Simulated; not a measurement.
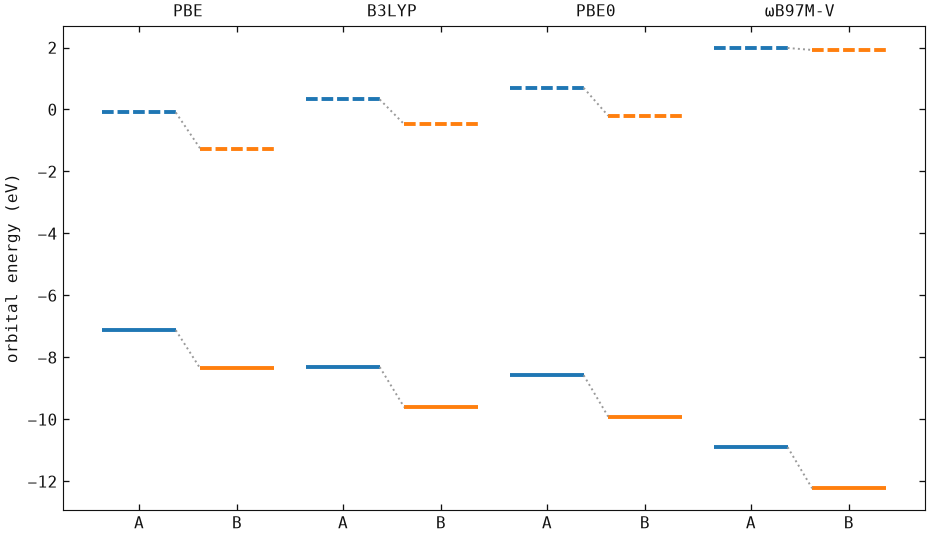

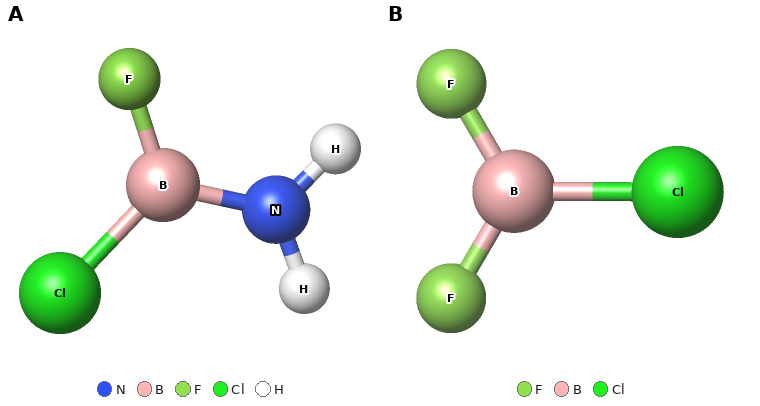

One change: A, BNH₂ClF (SMILES NB(F)Cl), becomes B, BClF₂ (SMILES FB(F)Cl). NH₂ on B is replaced by F. HOMO (solid) and LUMO (dashed) computed in def2-TZVPP at PBE0-D4/def2-TZVP geometries, both minima by their frequencies, gas phase. Empty levels above zero depend strongly on the basis.

Q: What does the change do to HOMO and LUMO?

A: PBE: the HOMO falls by 1.24 eV, the LUMO falls by 1.17 eV, and the separation goes from 7.03 to 7.09 eV. B3LYP: the HOMO falls by 1.30 eV, the LUMO falls by 0.80 eV, and the separation goes from 8.63 to 9.13 eV. PBE0: the HOMO falls by 1.33 eV, the LUMO falls by 0.90 eV, and the separation goes from 9.27 to 9.71 eV. ωB97M-V: the HOMO falls by 1.33 eV, the LUMO falls by 0.06 eV, and the separation goes from 12.88 to 14.14 eV.

Q: Do the functionals agree on the effect?

A: They agree on the direction for both levels; the HOMO shift lies between −1.33 and −1.24 eV and the LUMO shift between −1.17 and −0.06 eV, while the separations themselves differ by up to 7.1 eV between functionals.
